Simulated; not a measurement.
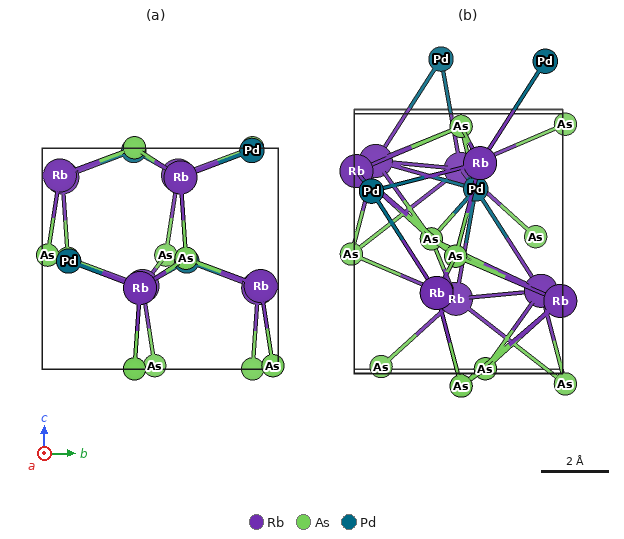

The structure of solid Rb2As2Pd (built on the Ge2N2O-9 type type) before (left) and after (right) a relaxation, at one scale.

A ball-and-stick model of the conventional cell (2 times the calculation's cell), seen along the a axis. Lengths and directions refer to the drawn axes.

Theory: DFT, PBEsol, plane waves, PAW.

Input
```yaml
crystal:
  lattice:
    - [6.54393079, -3.55264915, 0.0]
    - [6.54393079, 3.55264915, 0.0]
    - [-4.16069455, 0.0, 6.64946021]
  atoms:
    - { symbol: Rb, position: [0.548215, 0.377031, 0.367184] }
    - { symbol: Rb, position: [0.377031, 0.548215, 0.867184] }
    - { symbol: Rb, position: [0.863809, 0.713277, 0.3761] }
    - { symbol: Rb, position: [0.713277, 0.863809, 0.8761] }
    - { symbol: As, position: [0.258455, 0.476726, 0.50154] }
    - { symbol: As, position: [0.476726, 0.258455, 0.00154] }
    - { symbol: As, position: [0.646405, 0.693188, 0.515931] }
    - { symbol: As, position: [0.693188, 0.646405, 0.015931] }
    - { symbol: Pd, position: [0.849404, 0.073689, 0.489246] }
    - { symbol: Pd, position: [0.073689, 0.849404, 0.989246] }
kpoints:
  mp_grid: { grid: [4, 4, 4] }
hamiltonian:
  xc: pbesol
scf:
  occupations: { method: fermi_dirac, width: 0.03 }
relax:
  f_tol: 0.01
  cell: {}
  max_steps: 120
```

Launched with:
```bash
dft run input.yaml --threads 4 --pin off --max-ram 4608MiB --backend cpu --events-out ev --progress --plain --runs-dir out
```

What changed between the two?

Answer. The run was cut off at its time limit before the relaxation converged, so the last structure is only a point on the way. Over 24 geometry steps the energy falls by 30.202 eV per cell of the calculation. Largest force component: 1.5 eV/Å at the start, 0.046 eV/Å at the end. The pressure goes from 20.12 to −0.06 GPa. The largest moves relative to the cell, 2.31 Å, are those of As7 and As8. As7 goes roughly along [−1 3 0]. By element the largest moves are As 2.31 Å, Pd 1.73 Å, Rb 1.07 Å. Cell: a 13.088 → 12.789 Å (−2.3 %), b 7.105 → 6.270 Å (−11.8 %), c 7.844 → 8.835 Å (+12.6 %), β 122.0° → 118.5°. Volume +0.7 %. Among the contacts that change: Rb1–As7 6.741 → 3.667 Å, As7–Pd9 4.936 → 2.394 Å, As5–As7 4.934 → 2.400 Å, As5–Pd10 4.920 → 2.424 Å. New bonds form: As5–As7 (4.93 → 2.40 Å), As5–Pd10 (4.92 → 2.42 Å), As6–As8 (4.93 → 2.40 Å), As6–Pd9 (4.92 → 2.42 Å). Bonds break: Rb3–As7 (2.43 → 4.62 Å), Rb4–As8 (2.43 → 4.62 Å). Bond angles that change, for instance: Rb2–Pd10–Rb4 125.0° → 57.5°, As6–Rb4–As7 118.8° → 59.9°, Rb1–As5–Rb3 123.3° → 72.2°. The space group stays Cc (No. 9). The run took 5.7 min on 4 threads of Arm Neoverse V2, on a shared host, peak memory 1.1 GiB.
